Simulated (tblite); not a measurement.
# Geometry relaxation, with input and output: B₂AsH₅ (part 1 of 2)

- system: B₂AsH₅, SMILES BB[AsH2]
- method: GFN2-xTB geometry optimisation, gas phase (tblite 0.8.0)

It belongs to a series of runs on one base structure; here: H on B replaced by BH2.

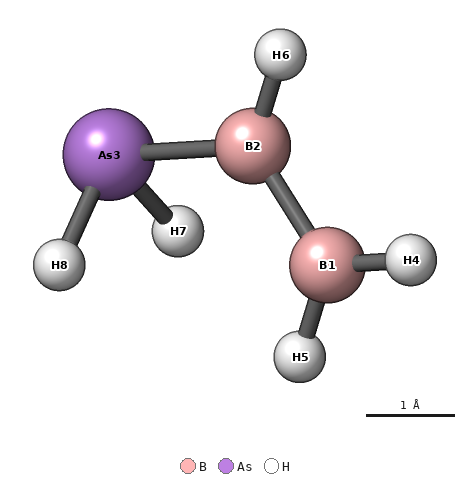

Fig. 1: The input geometry (ball-and-stick view, seen at a tilt; atoms are numbered from 1 in the order of the input). Bond lengths as drawn: As–B 2.05 Å, As–H 1.57 Å, B–B 1.64 Å and B–H 1.18 to 1.19 Å.

## Key numbers

| quantity | value |
| --- | --- |
| outcome | converged |
| total energy | −199.4090 eV |
| hardware | 1 CPU thread, shared host |
| wall time | 1.3 s |
| peak memory | 0.18 GiB |

## The input
```
{"job": {"kind": "relax", "xc": "GFN2-xTB", "basis": "xTB"}, "charge": 0, "multiplicity": 1}
B     -1.245300     0.350400    -0.100700
B     -0.118600    -0.843400    -0.060600
As     1.845300    -0.404900     0.354500
H     -2.381600     0.095500    -0.341600
H     -0.941700     1.473000     0.105900
H     -0.436000    -1.968700    -0.252300
H      1.837300     0.794400    -0.664300
H      1.449600     0.513100     1.565300
```

The first line tells a small driver script what to run in tblite; the rest is the geometry in Å.

Launched with:
```bash
OMP_NUM_THREADS=1 python <driver script> task.json out
```

## Output
```
step      E/eV     max force
  0    -198.61272    0.788
  1    -198.64276    0.608
  2    -198.67292    0.373
  3    -198.68805    0.443
  4    -198.70599    0.584
  5    -198.71725    0.423
  6    -198.72233    0.176
  7    -198.72354    0.111
  8    -198.72400    0.067
  9    -198.72425    0.054
 10    -198.72464    0.063
 11    -198.72495    0.053
 12    -198.72517    0.056
 13    -198.72531    0.048
 14    -198.72549    0.053
 15    -198.72572    0.064
 16    -198.72595    0.063
 17    -198.72614    0.041
 18    -198.72629    0.044
 19    -198.72645    0.054
 20    -198.72667    0.072
 21    -198.72702    0.091
 22    -198.72762    0.093
 23    -198.72891    0.191
 24    -198.73306    0.500
 25    -198.72646    1.049
 26    -198.73963    0.553
 27    -198.74582    0.509
 28    -198.77504    0.500
 29    -198.79878    0.495
 30    -198.80678    1.132
 31    -198.81779    0.808
 32    -198.81987    0.798
 33    -198.82164    0.797
 34    -198.84462    0.994
 35    -198.85837    1.191
 36    -198.87808    1.221
 37    -198.92216    1.058
 38    -198.97398    1.115
 39    -198.92947    1.861
 40    -198.98928    1.416
 41    -199.04324    0.929
 42    -199.05810    0.690
 43    -199.07878    0.516
 44    -199.08931    0.639
 45    -199.10723    0.788
 46    -199.13577    0.759
 47    -199.16938    0.589
 48    -199.19669    0.551
 49    -199.21868    0.390
 50    -199.23166    0.357
 51    -199.24615    0.410
 52    -199.26730    0.412
 53    -199.28809    0.500
 54    -199.30393    0.444
 55    -199.31276    0.457
 56    -199.31906    0.419
 57    -199.32687    0.388
 58    -199.34291    0.330
 59    -199.35135    0.302
 60    -199.35886    0.236
 61    -199.36161    0.282
 62    -199.36365    0.269
 63    -199.36609    0.274
 64    -199.36855    0.258
 65    -199.37053    0.209
 66    -199.37199    0.148
 67    -199.37379    0.152
 68    -199.37711    0.165
 69    -199.38175    0.223
 70    -199.38633    0.242
 71    -199.38922    0.180
 72    -199.39092    0.127
 73    -199.39251    0.140
 74    -199.39455    0.143
 75    -199.39654    0.120
 76    -199.39805    0.087
 77    -199.39925    0.102
 78    -199.40074    0.117
 79    -199.40300    0.182
 80    -199.40576    0.189
 81    -199.40800    0.115
 82    -199.40882    0.029
 83    -199.40894    0.015
 84    -199.40897    0.010
```

## Trajectory as extended XYZ (Å, eV, eV/Å), 57 of the 85 frames kept, from step=0 to step=84
```
8
Properties=species:S:1:pos:R:3:forces:R:3 step=0 energy=-198.61272
B    -1.2453    0.3504   -0.1007   -0.6430   0.4330  -0.0830
B    -0.1186   -0.8434   -0.0606    0.5230  -0.5850   0.0710
As    1.8453   -0.4049    0.3545   -0.1420   0.3460  -0.0260
H    -2.3816    0.0955   -0.3416    0.2440   0.3330   0.0910
H    -0.9417    1.4730    0.1059   -0.2900  -0.0710  -0.0530
H    -0.4360   -1.9687   -0.2523    0.2500   0.0730   0.0390
H     1.8373    0.7944   -0.6643   -0.0660  -0.3510   0.6150
H     1.4496    0.5131    1.5653    0.1240  -0.1780  -0.6550
8
Properties=species:S:1:pos:R:3:forces:R:3 step=2 energy=-198.67292
B    -1.2647    0.3630   -0.1036    0.3140  -0.1950   0.0250
B    -0.0996   -0.8606   -0.0568   -0.0990   0.2500   0.0430
As    1.8412   -0.3914    0.3533    0.1420  -0.1670  -0.0070
H    -2.3763    0.1117   -0.3384   -0.2750   0.1790  -0.0290
H    -0.9564    1.4728    0.1036   -0.2040   0.1530  -0.0130
H    -0.4235   -1.9699   -0.2509    0.1980  -0.1900   0.0050
H     1.8334    0.7783   -0.6336   -0.0920  -0.0560   0.3470
H     1.4551    0.5055    1.5326    0.0150   0.0250  -0.3720
8
Properties=species:S:1:pos:R:3:forces:R:3 step=3 energy=-198.68805
B    -1.2661    0.3642   -0.1043    0.3440  -0.2420   0.0350
B    -0.0943   -0.8625   -0.0546   -0.2090   0.2850   0.0150
As    1.8424   -0.3897    0.3528    0.2110  -0.3890  -0.0040
H    -2.3796    0.1212   -0.3378   -0.2690   0.1320  -0.0380
H    -0.9659    1.4757    0.1025   -0.1580   0.1590  -0.0060
H    -0.4150   -1.9739   -0.2503    0.1930  -0.1540   0.0130
H     1.8301    0.7713   -0.6155   -0.0840   0.0910   0.1890
H     1.4574    0.5032    1.5133   -0.0270   0.1180  -0.2040
8
Properties=species:S:1:pos:R:3:forces:R:3 step=4 energy=-198.70599
B    -1.2638    0.3624   -0.1046    0.1510  -0.1420   0.0270
B    -0.0908   -0.8616   -0.0516   -0.2170   0.1600  -0.0210
As    1.8479   -0.3960    0.3519    0.2020  -0.5480  -0.0080
H    -2.3875    0.1359   -0.3374   -0.1110   0.0770  -0.0210
H    -0.9809    1.4818    0.1009   -0.0930   0.0800  -0.0080
H    -0.4000   -1.9808   -0.2490    0.1740  -0.0440   0.0300
H     1.8244    0.7646   -0.5893   -0.0510   0.2260  -0.0080
H     1.4597    0.5029    1.4853   -0.0560   0.1910   0.0090
8
Properties=species:S:1:pos:R:3:forces:R:3 step=6 energy=-198.72233
B    -1.2602    0.3585   -0.1041   -0.1480   0.0940   0.0080
B    -0.0945   -0.8576   -0.0500   -0.0040  -0.0710  -0.0230
As    1.8596   -0.4237    0.3505   -0.0370  -0.1520  -0.0200
H    -2.3964    0.1527   -0.3375    0.0760   0.0090   0.0020
H    -0.9985    1.4889    0.0989   -0.0170  -0.0470  -0.0110
H    -0.3787   -1.9875   -0.2463    0.0850   0.0470   0.0290
H     1.8177    0.7677   -0.5659    0.0310   0.0710  -0.0390
H     1.4600    0.5102    1.4605    0.0140   0.0490   0.0530
8
Properties=species:S:1:pos:R:3:forces:R:3 step=8 energy=-198.72400
B    -1.2640    0.3607   -0.1035   -0.0260   0.0100   0.0100
B    -0.0958   -0.8583   -0.0507   -0.0050   0.0130  -0.0050
As    1.8588   -0.4317    0.3496   -0.0630   0.0200  -0.0130
H    -2.3955    0.1544   -0.3378   -0.0180  -0.0060  -0.0140
H    -1.0007    1.4883    0.0984   -0.0060   0.0050   0.0010
H    -0.3733   -1.9870   -0.2449    0.0400  -0.0110   0.0120
H     1.8186    0.7705   -0.5652    0.0420  -0.0150   0.0020
H     1.4609    0.5126    1.4603    0.0380  -0.0170   0.0070
8
Properties=species:S:1:pos:R:3:forces:R:3 step=9 energy=-198.72425
B    -1.2655    0.3615   -0.1031    0.0090  -0.0180   0.0080
B    -0.0960   -0.8583   -0.0510   -0.0220   0.0340  -0.0020
As    1.8571   -0.4327    0.3491   -0.0420   0.0320  -0.0090
H    -2.3956    0.1545   -0.3381   -0.0430  -0.0070  -0.0180
H    -1.0012    1.4882    0.0983   -0.0060   0.0190   0.0050
H    -0.3715   -1.9871   -0.2443    0.0290  -0.0200   0.0080
H     1.8198    0.7707   -0.5651    0.0400  -0.0200   0.0050
H     1.4619    0.5126    1.4605    0.0360  -0.0210   0.0040
8
Properties=species:S:1:pos:R:3:forces:R:3 step=10 energy=-198.72464
B    -1.2679    0.3624   -0.1025    0.0350  -0.0430   0.0020
B    -0.0970   -0.8576   -0.0514   -0.0420   0.0450   0.0030
As    1.8537   -0.4337    0.3481    0.0020   0.0330  -0.0020
H    -2.3967    0.1547   -0.3391   -0.0600  -0.0050  -0.0190
H    -1.0022    1.4885    0.0983   -0.0080   0.0270   0.0080
H    -0.3678   -1.9877   -0.2433    0.0110  -0.0210   0.0040
H     1.8225    0.7705   -0.5648    0.0330  -0.0180   0.0030
H     1.4644    0.5123    1.4609    0.0280  -0.0190   0.0030
8
Properties=species:S:1:pos:R:3:forces:R:3 step=12 energy=-198.72517
B    -1.2710    0.3624   -0.1016   -0.0050  -0.0160  -0.0130
B    -0.1003   -0.8553   -0.0520   -0.0220   0.0080   0.0090
As    1.8490   -0.4340    0.3465    0.0550   0.0070   0.0040
H    -2.4006    0.1548   -0.3414   -0.0280   0.0050  -0.0100
H    -1.0044    1.4897    0.0986   -0.0200  -0.0020   0.0070
H    -0.3616   -1.9889   -0.2414   -0.0160   0.0040   0.0020
H     1.8285    0.7698   -0.5644    0.0210   0.0010  -0.0060
H     1.4695    0.5110    1.4618    0.0140  -0.0070   0.0070
8
Properties=species:S:1:pos:R:3:forces:R:3 step=14 energy=-198.72549
B    -1.2734    0.3616   -0.1021   -0.0460   0.0240  -0.0130
B    -0.1032   -0.8537   -0.0517    0.0330  -0.0230   0.0100
As    1.8502   -0.4334    0.3460    0.0280  -0.0140   0.0000
H    -2.4046    0.1551   -0.3434    0.0100   0.0090  -0.0050
H    -1.0070    1.4900    0.0994   -0.0280  -0.0270   0.0030
H    -0.3596   -1.9892   -0.2402   -0.0240   0.0190   0.0050
H     1.8334    0.7695   -0.5648    0.0160   0.0120  -0.0070
H     1.4734    0.5097    1.4631    0.0110   0.0010   0.0060
8
Properties=species:S:1:pos:R:3:forces:R:3 step=15 energy=-198.72572
B    -1.2762    0.3613   -0.1029   -0.0450   0.0290  -0.0080
B    -0.1047   -0.8528   -0.0510    0.0580  -0.0250   0.0080
As    1.8522   -0.4333    0.3456   -0.0010  -0.0210  -0.0040
H    -2.4077    0.1555   -0.3452    0.0210   0.0060  -0.0060
H    -1.0098    1.4895    0.1001   -0.0300  -0.0280   0.0030
H    -0.3590   -1.9890   -0.2392   -0.0270   0.0220   0.0080
H     1.8376    0.7695   -0.5653    0.0130   0.0140  -0.0040
H     1.4767    0.5087    1.4642    0.0110   0.0030   0.0030
8
Properties=species:S:1:pos:R:3:forces:R:3 step=16 energy=-198.72595
B    -1.2798    0.3612   -0.1039   -0.0200   0.0160   0.0000
B    -0.1055   -0.8521   -0.0501    0.0620  -0.0130   0.0030
As    1.8546   -0.4335    0.3451   -0.0280  -0.0210  -0.0090
H    -2.4111    0.1562   -0.3474    0.0230  -0.0010  -0.0100
H    -1.0136    1.4887    0.1009   -0.0300  -0.0160   0.0050
H    -0.3588   -1.9884   -0.2379   -0.0270   0.0200   0.0110
H     1.8427    0.7697   -0.5658    0.0090   0.0120   0.0010
H     1.4807    0.5076    1.4653    0.0110   0.0030  -0.0020
8
Properties=species:S:1:pos:R:3:forces:R:3 step=18 energy=-198.72629
B    -1.2850    0.3611   -0.1052    0.0370  -0.0210   0.0100
B    -0.1042   -0.8510   -0.0488    0.0060   0.0210  -0.0080
As    1.8565   -0.4349    0.3439   -0.0270  -0.0060  -0.0110
H    -2.4151    0.1571   -0.3511    0.0140  -0.0180  -0.0190
H    -1.0209    1.4873    0.1025   -0.0220   0.0140   0.0120
H    -0.3596   -1.9868   -0.2354   -0.0200   0.0110   0.0160
H     1.8502    0.7705   -0.5660    0.0030   0.0010   0.0100
H     1.4870    0.5061    1.4664    0.0100  -0.0020  -0.0100
8
Properties=species:S:1:pos:R:3:forces:R:3 step=20 energy=-198.72667
B    -1.2876    0.3600   -0.1056    0.0390  -0.0120   0.0070
B    -0.1017   -0.8487   -0.0483   -0.0640   0.0290  -0.0150
As    1.8561   -0.4371    0.3415    0.0190   0.0100  -0.0100
H    -2.4168    0.1562   -0.3566    0.0220  -0.0340  -0.0230
H    -1.0302    1.4866    0.1053   -0.0090   0.0240   0.0220
H    -0.3626   -1.9838   -0.2312   -0.0070   0.0000   0.0210
H     1.8578    0.7715   -0.5653   -0.0030  -0.0080   0.0140
H     1.4940    0.5046    1.4665    0.0020  -0.0080  -0.0150
8
Properties=species:S:1:pos:R:3:forces:R:3 step=21 energy=-198.72702
B    -1.2892    0.3588   -0.1059    0.0130   0.0180   0.0000
B    -0.1010   -0.8459   -0.0483   -0.0880   0.0180  -0.0130
As    1.8561   -0.4389    0.3390    0.0480   0.0150  -0.0100
H    -2.4176    0.1543   -0.3623    0.0360  -0.0440  -0.0270
H    -1.0392    1.4866    0.1085    0.0020   0.0210   0.0300
H    -0.3658   -1.9809   -0.2267    0.0030  -0.0070   0.0250
H     1.8649    0.7723   -0.5645   -0.0080  -0.0090   0.0130
H     1.5008    0.5030    1.4664   -0.0050  -0.0130  -0.0180
8
Properties=species:S:1:pos:R:3:forces:R:3 step=22 energy=-198.72762
B    -1.2922    0.3573   -0.1063   -0.0330   0.0700  -0.0110
B    -0.1013   -0.8406   -0.0484   -0.0930  -0.0040  -0.0040
As    1.8569   -0.4416    0.3344    0.0760   0.0160  -0.0130
H    -2.4184    0.1500   -0.3733    0.0530  -0.0530  -0.0350
H    -1.0551    1.4867    0.1149    0.0160   0.0150   0.0450
H    -0.3714   -1.9757   -0.2181    0.0150  -0.0160   0.0320
H     1.8778    0.7736   -0.5631   -0.0160  -0.0070   0.0080
H     1.5128    0.4997    1.4661   -0.0180  -0.0200  -0.0230
8
Properties=species:S:1:pos:R:3:forces:R:3 step=24 energy=-198.73306
B    -1.3245    0.3533   -0.1123   -0.3020   0.3880  -0.0930
B    -0.1124   -0.7946   -0.0485   -0.0250  -0.1330   0.0780
As    1.8718   -0.4644    0.2912    0.1310   0.0420  -0.0480
H    -2.4227    0.1071   -0.4748    0.1970  -0.0380  -0.0950
H    -1.1941    1.4898    0.1776    0.0690  -0.1330   0.1410
H    -0.4173   -1.9333   -0.1381    0.1130  -0.0120   0.1230
H     1.9908    0.7842   -0.5500   -0.0710  -0.0110  -0.0360
H     1.6175    0.4674    1.4612   -0.1130  -0.1010  -0.0700
8
Properties=species:S:1:pos:R:3:forces:R:3 step=26 energy=-198.73963
B    -1.3354    0.3563   -0.1149   -0.3500   0.4110  -0.1210
B    -0.1191   -0.7776   -0.0487    0.0400  -0.1450   0.1220
As    1.8787   -0.4715    0.2738    0.1060   0.0170  -0.0620
H    -2.4168    0.0881   -0.5146    0.2190   0.0110  -0.1180
H    -1.2450    1.4904    0.2040    0.0730  -0.1860   0.1630
H    -0.4347   -1.9170   -0.1053    0.1440   0.0080   0.1560
H     2.0284    0.7871   -0.5432   -0.0850   0.0070  -0.0770
H     1.6530    0.4537    1.4552   -0.1470  -0.1230  -0.0610
8
Properties=species:S:1:pos:R:3:forces:R:3 step=27 energy=-198.74582
B    -1.3419    0.3596   -0.1168   -0.3260   0.3700  -0.1280
B    -0.1231   -0.7688   -0.0481    0.0700  -0.1270   0.1420
As    1.8826   -0.4754    0.2642    0.0830   0.0050  -0.0700
H    -2.4118    0.0785   -0.5362    0.2020   0.0410  -0.1380
H    -1.2714    1.4897    0.2188    0.0700  -0.1880   0.1740
H    -0.4426   -1.9083   -0.0869    0.1520   0.0160   0.1720
H     2.0469    0.7884   -0.5398   -0.0910   0.0170  -0.1000
H     1.6703    0.4457    1.4510   -0.1620  -0.1330  -0.0520
8
Properties=species:S:1:pos:R:3:forces:R:3 step=28 energy=-198.77504
B    -1.3850    0.3807   -0.1294   -0.3290   0.2210  -0.1790
B    -0.1490   -0.7104   -0.0444    0.1850  -0.0840   0.2950
As    1.9084   -0.5008    0.2008   -0.0760   0.0140  -0.0700
H    -2.3792    0.0150   -0.6787    0.3280   0.3470  -0.0860
H    -1.4459    1.4846    0.3163    0.0370  -0.4950   0.0630
H    -0.4949   -1.8502    0.0346    0.2610   0.2150   0.2210
H     2.1695    0.7974   -0.5167   -0.1600   0.0160  -0.2310
H     1.7852    0.3931    1.4237   -0.2460  -0.2340  -0.0130
8
Properties=species:S:1:pos:R:3:forces:R:3 step=30 energy=-198.80678
B    -1.3843    0.4184   -0.1413    0.7440  -0.8520   0.0340
B    -0.1587   -0.7077   -0.0275    0.3380   0.3860   0.2140
As    1.9164   -0.5011    0.1828   -0.2860  -0.1680  -0.1470
H    -2.3041    0.0087   -0.7090   -0.4810   0.3050  -0.5160
H    -1.4404    1.4596    0.3516   -0.1200   0.3230   0.2920
H    -0.4869   -1.8341    0.0765    0.0620  -0.0390   0.2550
H     2.1253    0.7976   -0.5219   -0.0790   0.1730  -0.3190
H     1.7418    0.3682    1.3952   -0.1780  -0.1280   0.1870
8
Properties=species:S:1:pos:R:3:forces:R:3 step=32 energy=-198.81987
B    -1.3953    0.4227   -0.1423    0.4060  -0.6860  -0.0400
B    -0.1699   -0.6861   -0.0281    0.4040   0.2700   0.3180
As    1.9236   -0.5102    0.1596   -0.3350  -0.1340  -0.1220
H    -2.2913   -0.0149   -0.7605   -0.1780   0.5120  -0.3150
H    -1.5057    1.4595    0.3842   -0.1130  -0.0470   0.1050
H    -0.5071   -1.8128    0.1191    0.1370   0.1170   0.2320
H     2.1697    0.8011   -0.5127   -0.1130   0.1530  -0.3590
H     1.7851    0.3500    1.3868   -0.2070  -0.1850   0.1810
8
Properties=species:S:1:pos:R:3:forces:R:3 step=33 energy=-198.82164
B    -1.3955    0.4224   -0.1409    0.4090  -0.6820  -0.0460
B    -0.1716   -0.6853   -0.0275    0.4320   0.2760   0.3270
As    1.9235   -0.5106    0.1579   -0.3400  -0.1260  -0.1180
H    -2.2880   -0.0141   -0.7632   -0.1970   0.5010  -0.3300
H    -1.5100    1.4586    0.3841   -0.1100  -0.0300   0.1190
H    -0.5065   -1.8116    0.1213    0.1270   0.1000   0.2330
H     2.1704    0.8017   -0.5124   -0.1140   0.1510  -0.3590
H     1.7867    0.3485    1.3869   -0.2070  -0.1910   0.1740
8
Properties=species:S:1:pos:R:3:forces:R:3 step=34 energy=-198.84462
B    -1.4056    0.4218   -0.1200    0.2980  -0.5560  -0.1850
B    -0.2013   -0.6622   -0.0124    0.8070   0.3200   0.4840
As    1.9300   -0.5165    0.1167   -0.4630  -0.1140  -0.0310
H    -2.2176   -0.0124   -0.8414   -0.2860   0.4440  -0.4280
H    -1.6226    1.4378    0.4013   -0.0700   0.0400   0.2140
H    -0.5149   -1.7784    0.1835    0.0730  -0.0640   0.2360
H     2.2048    0.8124   -0.5039   -0.1470   0.1910  -0.3980
H     1.8362    0.3069    1.3824   -0.2140  -0.2630   0.1070
8
Properties=species:S:1:pos:R:3:forces:R:3 step=36 energy=-198.87808
B    -1.4224    0.4292   -0.0855    0.1240  -0.4100  -0.4770
B    -0.2307   -0.6255    0.0347    0.9780   0.3920   0.6170
As    1.9440   -0.5136    0.0477   -0.6790  -0.3780   0.0670
H    -2.0574    0.0010   -0.9873   -0.1760   0.4550  -0.2730
H    -1.8327    1.3916    0.4259    0.0120  -0.0430   0.1920
H    -0.5416   -1.7248    0.2942    0.1140  -0.1680   0.1770
H     2.2385    0.8339   -0.4880   -0.1910   0.4010  -0.4740
H     1.9114    0.2177    1.3645   -0.1820  -0.2490   0.1720
8
Properties=species:S:1:pos:R:3:forces:R:3 step=38 energy=-198.97398
B    -1.4098    0.4430   -0.0245    0.3620  -0.5270  -0.9130
B    -0.2202   -0.6054    0.1497    0.3050   0.4870   0.5010
As    1.9086   -0.4914   -0.0099   -0.6400  -0.5830  -0.1030
H    -1.7249    0.0829   -1.1305   -0.0900   0.3130   0.0280
H    -2.0724    1.3152    0.3682    0.1300  -0.0200   0.3200
H    -0.5533   -1.7118    0.3774    0.1770  -0.0750   0.0740
H     2.1425    0.8916   -0.4804   -0.2280   0.4590  -0.2950
H     1.9386    0.0854    1.3564   -0.0160  -0.0530   0.3870
8
Properties=species:S:1:pos:R:3:forces:R:3 step=39 energy=-198.92947
B    -1.3613    0.4457   -0.0080    1.4670  -1.1330   0.1630
B    -0.1774   -0.6318    0.2169   -0.8200   0.3070   0.2700
As    1.8446   -0.4644    0.0149   -0.0130  -0.6050  -0.5430
H    -1.5527    0.1526   -1.0916   -0.2800  -0.2570  -1.5490
H    -2.0489    1.2912    0.2716   -0.5080   0.8740   0.9060
H    -0.5342   -1.7684    0.3194    0.2280   0.2590   0.1630
H     1.9772    0.9283   -0.4978   -0.1800   0.3400  -0.0430
H     1.8618    0.0562    1.3809    0.1050   0.2150   0.6330
8
Properties=species:S:1:pos:R:3:forces:R:3 step=40 energy=-198.98928
B    -1.3478    0.4594    0.0128    0.7420  -0.8100  -0.8930
B    -0.1833   -0.6164    0.2747   -1.0180   0.1100   0.0930
As    1.8107   -0.4608   -0.0184    0.0780  -0.2790  -0.3490
H    -1.3682    0.1810   -1.1635   -0.1430   0.1430  -0.0040
H    -2.1555    1.2548    0.2509    0.0710   0.1260   0.5030
H    -0.5354   -1.7635    0.3635    0.2120   0.4030   0.1320
H     1.9182    0.9635   -0.4990   -0.1630   0.1400   0.1160
H     1.8702   -0.0086    1.3852    0.2220   0.1680   0.4020
8
Properties=species:S:1:pos:R:3:forces:R:3 step=42 energy=-199.05810
B    -1.3721    0.4593   -0.0273    0.3090  -0.4180  -0.4530
B    -0.2251   -0.6019    0.2267    0.0940   0.1220   0.2880
As    1.8415   -0.4849   -0.0269   -0.3360  -0.0960  -0.0360
H    -1.5006    0.1253   -1.1648   -0.2240   0.2480  -0.2460
H    -2.1237    1.2806    0.3237    0.1900  -0.0320   0.2120
H    -0.5340   -1.7350    0.3866    0.0780   0.1130   0.1020
H     2.0129    0.9398   -0.4893   -0.2070   0.1050  -0.0300
H     1.9102    0.0262    1.3775    0.0970  -0.0430   0.1630
```

Hardware used: one thread of Intel Xeon at 2.5 GHz. The machine was shared with other jobs.
